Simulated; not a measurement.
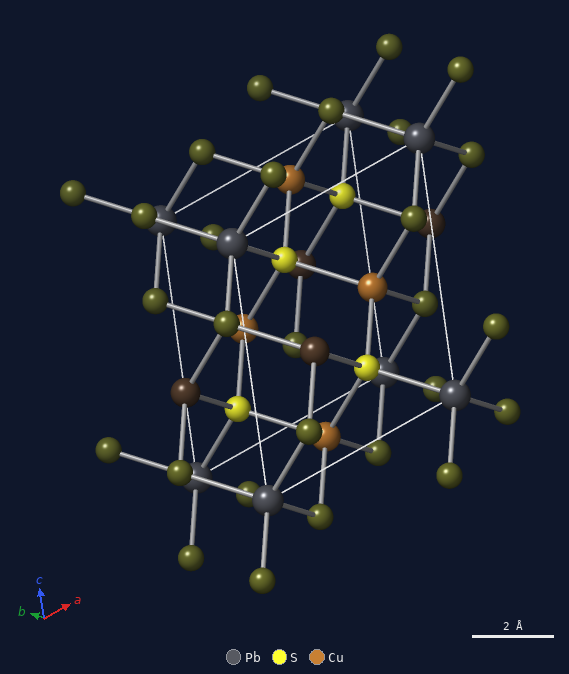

An orthographic ball-and-stick view of the structure, slightly off an axis. The simulation cell is drawn as a box. Periodic images bonded to atoms of the box are shown as well, in fainter colours.

```yaml
crystal:
  lattice:
    - [0.00000, 5.49615, 0.00000]
    - [5.49615, 0.00000, 0.00000]
    - [2.74807, 2.74807, -5.49615]
  atoms:
    - { symbol: Pb, position: [0.00000, 0.00000, 0.00000] }
    - { symbol: S, position: [0.37500, 0.37500, 0.75000] }
    - { symbol: S, position: [0.62500, 0.12500, 0.25000] }
    - { symbol: S, position: [0.87500, 0.87500, 0.75000] }
    - { symbol: S, position: [0.12500, 0.62500, 0.25000] }
    - { symbol: Cu, position: [0.75000, 0.25000, 0.50000] }
    - { symbol: Cu, position: [0.25000, 0.75000, 0.50000] }
    - { symbol: Cu, position: [0.50000, 0.50000, 0.00000] }
```

Run with DFT, PAW plane waves, PBE and these settings: plane waves up to 420 eV, the zone sampled with 5×5×5 points, Methfessel-Paxton smearing of 0.017 eV, no spin polarisation.

**What charge does Bader's analysis assign to each element?**

Cu +0.54 e; Pb +1.19 e; S -0.71 e.

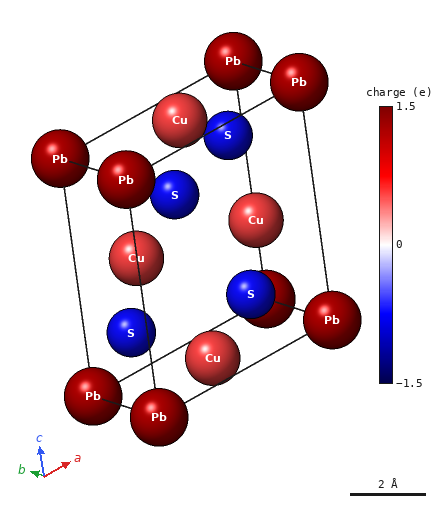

The atoms coloured by those charges.

Provenance: a generated cell, made by putting these elements into a known structure type (the compound may or may not exist in this form); not relaxed. It went into a calculation with the program.

At this level of theory the cell isn't at rest (force components up to 1.6 eV/Å), so its distances can differ from those at equilibrium, the more so the softer the solid.

The run behind this (8 atoms in its input) took 1.9 min on one thread (processor not recorded). The program was a development build.
